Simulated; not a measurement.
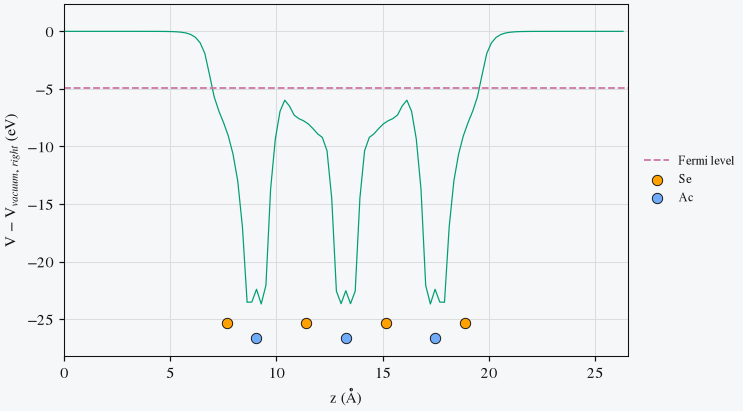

Plane-averaged electrostatic potential energy of an electron across the slab; circles at the bottom mark the heights of the atoms (positions after relaxation).

The material is a (100) slab cut from AcSe (Pm-3m), of composition Ac$_{3}$Se$_{4}$ (not the bulk's), ended by Se planes, 7 atoms in the cell.

Computed with an electronic-structure code: DFT PBE, scalar-relativistic, plane waves, PAW, no spin polarisation, 9×9×1 k mesh, Gaussian smearing of 0.1 eV.

Q: Read off the work function of each face.

A: The work function is 4.88 eV, the same on both faces. The two vacuum levels agree, so the slab has no net dipole along its normal.

Q: How thick are slab and vacuum?

A: The outermost atoms are 11.2 Å apart, which leaves 15.3 Å of vacuum in a cell 26.5 Å high.

Spin-orbit coupling is left out, which matters for Ac.

The PBE relaxation behind this (7 atoms in its input) took 8.2 min of wall time on 2 threads of Arm Neoverse N1, with a peak memory of 1.8 GiB. The host was shared, so the time is rough. The program was a development build.
